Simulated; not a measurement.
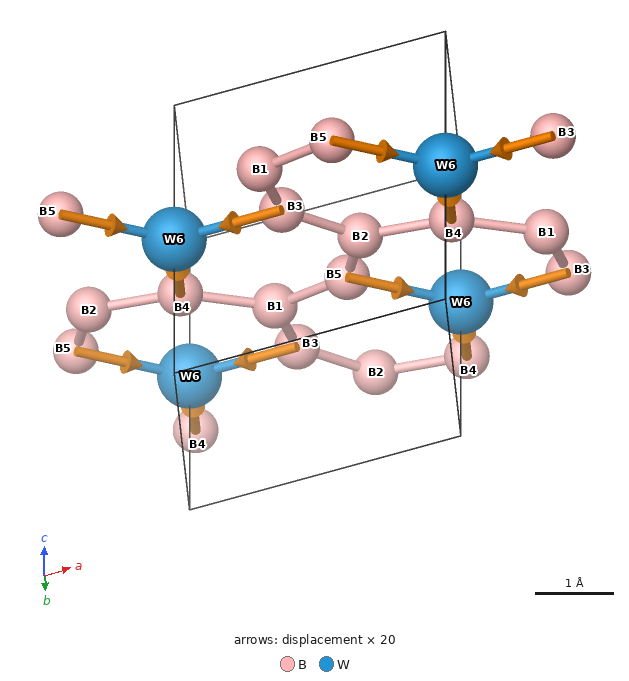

This is a relaxation of a crystal of B5W (a generated structure, set up in P-62m) (coarse preliminary run). The starting structure is drawn; orange arrows show the displacements (the part carried along by the change of the cell is left out), 20 times their true length.

Style: ball-and-stick. Shown: the cell of the calculation, from a free direction.

All numbers below come from an electronic-structure code, DFT PBE, scalar-relativistic, plane waves, PAW. (plane-wave cutoff 420 eV; k-point mesh 6 × 6 × 4; occupations gaussian; smearing width 0.1 eV; no spin polarisation; cell and atoms relaxed; force threshold 0.04 eV/Å; at most 70 steps)

**Which element moves most?**

Boron: up to 0.049 Å, against 0.000 Å for tungsten.

**Describe the change and its energy.**

The largest moves relative to the cell, 0.049 Å, are those of B3, B4 and B5. B3 goes along −a. W stays in place. Cell: a = b 4.152 → 5.495 Å (+32.3 %), c 3.808 → 2.605 Å (−31.6 %). Volume +19.8 %. Near-neighbour distances that change, for instance: W6–W6 3.808 → 2.605 Å, B1–W6 2.397 → 3.172 Å, B3–B4 2.206 → 2.948 Å, B3–W6 1.646 → 2.130 Å. Bond angles that change, for instance: B1–B4–B2 140.6° → 137.4°. The space group stays P-62m (No. 189). Over 15 accepted moves (17 points after the start) the energy falls by 24.556 eV per cell of the calculation. The largest force component goes from 4.2 to 0.00077 eV/Å. The pressure goes from 191.89 to −0.03 GPa. At 2 points the geometry stayed and the basis and grid were re-selected for the new cell (energy shift of 0.446 eV per cell of the calculation at most each time).

Limits of the set-up: the k-point mesh may be coarse for a cell with partly filled bands.

Cost: the PBE cell relaxation behind this (6 atoms in its input) needed 64 s on one thread of Arm Neoverse V1, with a peak memory of 0.35 GiB. Launch command: `dft run input.yaml --threads 1 --pin off --max-ram 2560MiB --backend cpu --events-out ev --progress --plain --runs-dir out`. The host was shared, so the time is rough. The program was a development build.
